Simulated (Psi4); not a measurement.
**O2 (oxygen): U-wB97M-V/6-31G(d) (spherical functions, sweep point 4)**

Aim: the vertical electron affinity of O2 (oxygen) at U-wB97M-V/6-31G* (spherical functions, sweep point 4), from 2 runs. 

Program for the calculation: Psi4 1.11.

4 further runs of the same task are left out: 4 set aside as unsound or not needed.

## 1. The molecule

O2 has 2 atoms, charge 0, and is taken as a triplet. SMILES: `O=O`. The shape is that of a GFN2-xTB optimisation.

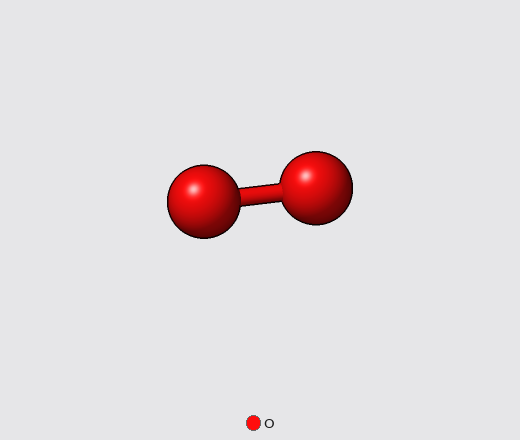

Viewed from a chosen angle; oxygen red.

## 2. A single-point energy at U-wB97M-V/6-31G(d) (spherical functions, sweep point 4)

The input, input.inp:

```
memory 1.6 GB

molecule molecule1 {
  0 3
  O      0.516930    -0.167240     0.266250
  O     -0.516930     0.167240    -0.266250
  symmetry c1
}

set basis 6-31G*
set reference uks
set puream true
set scf_type pk
set dft_radial_points 50
set dft_spherical_points 194
set maxiter 150

energy('wb97m-v')
```

The run is started by

```bash
$ psi4 input.inp input.out -n 1
```

input.out:

```text
[...]
  Running in c1 symmetry.
[...]
  Nuclear repulsion =   27.987630519836703
[...]
  Multiplicity = 3
[...]
  Nalpha       = 9
  Nbeta        = 7
[...]
    Number of basis functions: 28
[...]
   @UKS iter   1:  -150.25849076560002   -5.34401e-01   7.43779e-03 DIIS/ADIIS
[...]
   @UKS iter   7:  -150.27870460468841   -8.33523e-10   7.43945e-08 DIIS
[...]
   @S^2 Observed:                2.006268709E+00
[...]
    Orbital Energies [Eh]
    ---------------------
    Alpha Occupied:
       1A    -19.508055     2A    -19.508017     3A     -1.430343
       4A     -0.956274     5A     -0.667612     6A     -0.667612
       7A     -0.655034     8A     -0.406033     9A     -0.406033
    Alpha Virtual:
      10A      0.315525    11A      0.858263    12A      0.895958
      13A      0.895958    14A      0.966195    15A      0.997843
      16A      1.014313    17A      1.014313    18A      1.529537
      19A      1.595085    20A      1.595085    21A      1.625846
      22A      1.625874    23A      2.010384    24A      2.010399
      25A      2.561678    26A      2.652016    27A      2.652016
[...]
  @UKS Final Energy:  -150.27870460468841
   => Energetics <=
    Nuclear Repulsion Energy =             27.9876305198367028
    One-Electron Energy =                -261.5940434762573545
    Two-Electron Energy =                  95.6863294654845333
    DFT Exchange-Correlation Energy =     -12.4263801055253769
    Empirical Dispersion Energy =           0.0000000000000000
    VV10 Nonlocal Energy =                  0.0677589917730727
    Total Energy =                       -150.2787046046884143
[...]
 Multipole Moments:
 ------------------------------------------------------------------------------------
     Multipole            Electronic (a.u.)      Nuclear  (a.u.)        Total (a.u.)
 ------------------------------------------------------------------------------------
 L = 1.  Multiply by 2.5417464519 to convert [e a0] to [Debye]
 Dipole X            :          0.0000000            0.0000000            0.0000000
 Dipole Y            :          0.0000000            0.0000000            0.0000000
 Dipole Z            :         -0.0000000            0.0000000           -0.0000000
 Magnitude           :                                                    0.0000000
[...]
```

It took 4.8 s on 1 thread of Intel Xeon Platinum 8488C (Sapphire Rapids), shared host; peak memory 0.23 GiB.

## 3. The doublet anion, same level

The input, calc.in:

```
memory 1600 mb

molecule mol {
  -1 2
  O      0.516930    -0.167240     0.266250
  O     -0.516930     0.167240    -0.266250
  symmetry c1
}

set globals {
  reference            uks
  puream               true
  scf_type             pk
  dft_radial_points    50
  dft_spherical_points 194
  maxiter              150
}

energy('wb97m-v/6-31G*')
print_variables()
```

The run is started by

```bash
$ psi4 -i calc.in -o calc.out -n 1
```

calc.out:

```text
[...]
  Running in c1 symmetry.
[...]
  Nuclear repulsion =   27.987630519836703
[...]
  Multiplicity = 2
[...]
  Nalpha       = 9
  Nbeta        = 8
[...]
    Number of basis functions: 28
[...]
   @UKS iter   1:  -150.15378066223863   -4.29691e-01   1.56126e-02 ADIIS/DIIS
[...]
   @UKS iter   7:  -150.23323395679012   -5.31810e-09   2.49992e-07 DIIS
[...]
   @S^2 Observed:                7.521614779E-01
[...]
    Orbital Energies [Eh]
    ---------------------
    Alpha Occupied:
       1A    -19.011185     2A    -19.011154     3A     -0.958993
       4A     -0.499390     5A     -0.225513     6A     -0.208051
       7A     -0.192231     8A      0.040901     9A      0.075720
    Alpha Virtual:
      10A      0.743169    11A      1.239440    12A      1.286717
      13A      1.313598    14A      1.340441    15A      1.389817
      16A      1.405974    17A      1.414585    18A      1.921669
      19A      2.019139    20A      2.047357    21A      2.063270
      22A      2.063538    23A      2.449247    24A      2.449557
      25A      3.007301    26A      3.068059    27A      3.096752
[...]
  @UKS Final Energy:  -150.23323395679012
   => Energetics <=
    Nuclear Repulsion Energy =             27.9876305198367028
    One-Electron Energy =                -268.7144135374327334
    Two-Electron Energy =                 103.1033418552842420
    DFT Exchange-Correlation Energy =     -12.6808688108415648
    Empirical Dispersion Energy =           0.0000000000000000
    VV10 Nonlocal Energy =                  0.0710760163632447
    Total Energy =                       -150.2332339567901158
[...]
 Multipole Moments:
 ------------------------------------------------------------------------------------
     Multipole            Electronic (a.u.)      Nuclear  (a.u.)        Total (a.u.)
 ------------------------------------------------------------------------------------
 L = 1.  Multiply by 2.5417464519 to convert [e a0] to [Debye]
 Dipole X            :          0.0000000            0.0000000            0.0000000
 Dipole Y            :          0.0000000            0.0000000            0.0000000
 Dipole Z            :         -0.0000000            0.0000000           -0.0000000
 Magnitude           :                                                    0.0000000
[...]
```

It took 4.8 s on 1 thread of Intel Xeon Platinum 8488C (Sapphire Rapids), shared host; peak memory 0.23 GiB.

## 4. What came out

Level: U-wB97M-V/6-31G* (spherical functions, sweep point 4).

| quantity | value |
| --- | --- |
| triplet O2: total energy | -150.27870 Eh |
| triplet O2: dipole moment | 0.00 D |
| triplet O2: HOMO energy (highest over α and β) | -11.05 eV |
| triplet O2: LUMO energy (lowest over α and β) | -0.09 eV |
| triplet O2: ⟨S²⟩ | 2.006 |
| doublet anion: total energy | -150.23323 Eh |
| doublet anion: HOMO energy (highest over α and β) | 2.57 eV |
| doublet anion: LUMO energy (lowest over α and β) | 11.19 eV |
| doublet anion: ⟨S²⟩ | 0.752 |
| vertical electron affinity (to the doublet anion) | -1.237 eV |

What this shows: The anion lies 1.24 eV (29 kcal/mol) above the neutral: the electron isn't bound at this level, and such a value depends on the basis. Without diffuse functions anions come out too high. The HOMO (doublet anion) lies at positive energy, 2.57 eV; only total energies tell whether the electron is bound.
